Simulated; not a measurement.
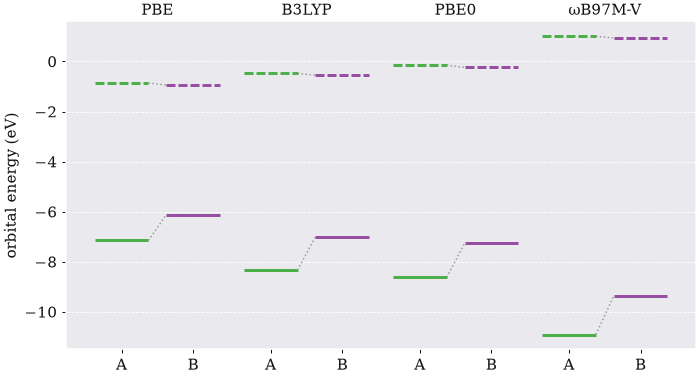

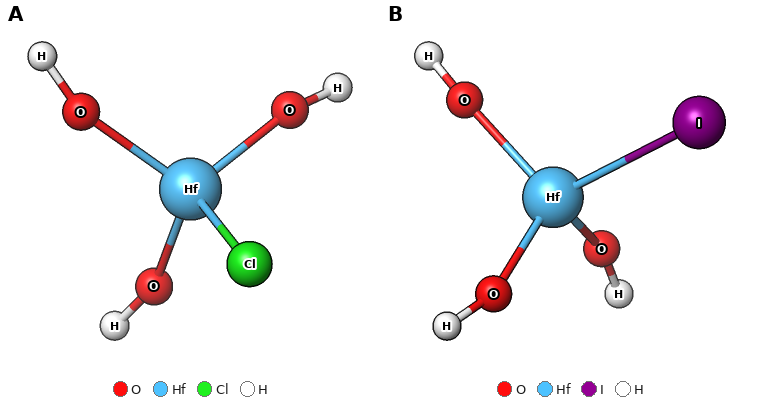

One change: A, HfH₃O₃Cl (SMILES [OH][Hf]([OH])([OH])[Cl]), becomes B, HfH₃O₃I (SMILES [OH][Hf]([OH])([OH])[I]). Cl on Hf is replaced by I. HOMO (solid) and LUMO (dashed) computed in def2-TZVPP at PBE0-D4/def2-TZVP geometries, both minima by their frequencies, gas phase. Empty levels above zero depend strongly on the basis.

Q: What does the change do to HOMO and LUMO?

A: PBE: the HOMO rises by 1.03 eV, the LUMO falls by 0.08 eV, and the separation goes from 6.29 to 5.18 eV. B3LYP: the HOMO rises by 1.32 eV, the LUMO falls by 0.07 eV, and the separation goes from 7.85 to 6.46 eV. PBE0: the HOMO rises by 1.35 eV, the LUMO falls by 0.09 eV, and the separation goes from 8.47 to 7.03 eV. ωB97M-V: the HOMO rises by 1.55 eV, the LUMO falls by 0.07 eV, and the separation goes from 11.92 to 10.30 eV.

Q: Do the functionals agree on the effect?

A: They agree on the direction for both levels; the HOMO shift lies between 1.03 and 1.55 eV and the LUMO shift between −0.09 and −0.07 eV, while the separations themselves differ by up to 5.6 eV between functionals.

Note: core potentials past krypton; spin-orbit coupling is left out, and with I and Hf it can shift these values.
